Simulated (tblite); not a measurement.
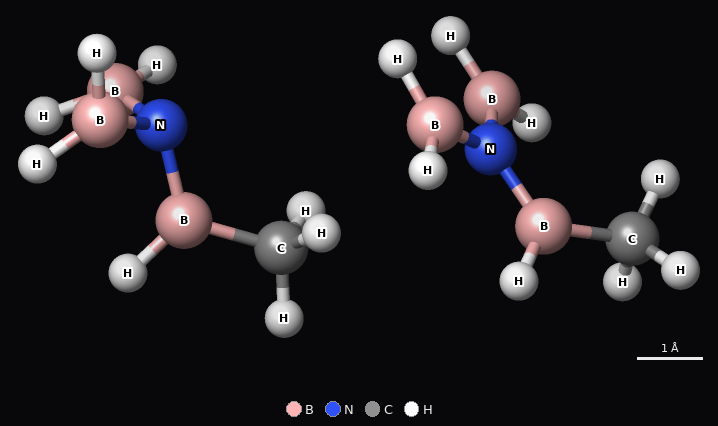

Two geometries of CH$_{8}$B$_{3}$N, drawn at one scale. One is the start of a relaxation, the other its converged end. A ball-and-stick model, seen from a free direction.

Theory: GFN2-xTB geometry optimisation, gas phase (tblite). 

Which of the two is the end point?

The right one is the relaxed one. An H atom moves most after the best rigid fit: 1.45 Å. Largest moves by element: H 1.45 Å, N 0.59 Å, B 0.43 Å, C 0.25 Å. Some distances before and after: B–N 1.534 → 1.429 Å, B–N 1.510 → 1.429 Å, B–N 1.528 → 1.447 Å, C–H 1.111 → 1.086 Å. Among the angles between lasting bonds that change: B–N–B 108.1° → 121.5°, B–N–B 109.4° → 120.0°, B–N–B 108.5° → 118.5°. Groups turn about B–C by about 80°. The energy falls by 2.023 eV in 140 geometry steps. The run took 0.87 s on 1 thread of Arm Neoverse N1, with other jobs on the host.
